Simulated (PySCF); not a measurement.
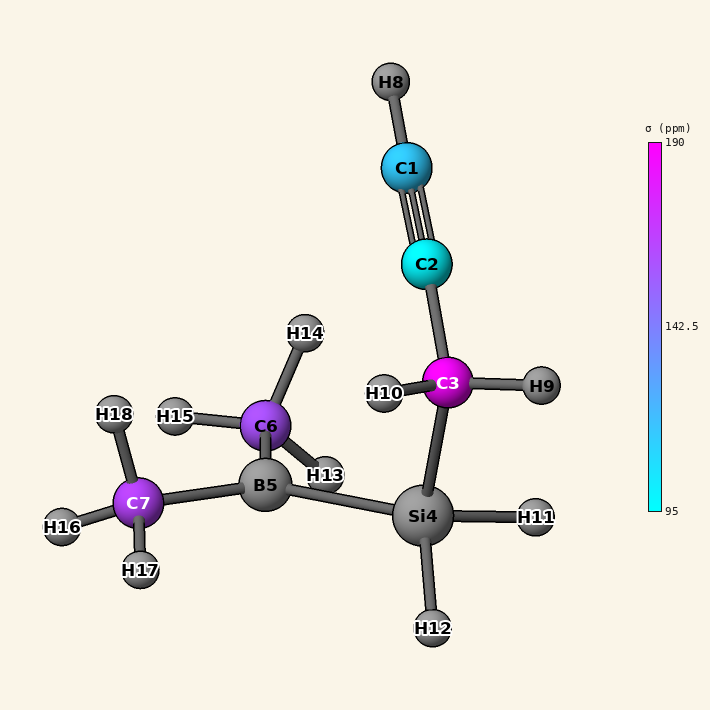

Atoms are coloured by their isotropic NMR shieldings (C only, the others grey). The computed structure is the end point of a GFN2-xTB optimisation. No frequency run is at hand to confirm it as a minimum. Properties computed with GIAO PBE0/pcSseg-1 NMR shielding, non-relativistic, gas phase (PySCF 2.14.0).

Give the isotropic NMR shieldings of the C atoms atom by atom.

```json
{"atom": "C1", "σ (ppm)": "114.3"}
{"atom": "C2", "σ (ppm)": "97.9"}
{"atom": "C3", "σ (ppm)": "187.3"}
{"atom": "C6", "σ (ppm)": "158.9"}
{"atom": "C7", "σ (ppm)": "164.2"}
```

The geometry is semi-empirical. Around B, Si such bond lengths and angles can be off by a tenth of an ångström or more and by several degrees, and values that hang on the shape move with them.

Cost: the PBE0/pcSseg-1 NMR shielding run behind this (18 atoms in its input) needed 20 s (wall time) on one thread of Arm Neoverse V2, with a peak memory of 0.82 GiB. The host was shared, so the time is rough.
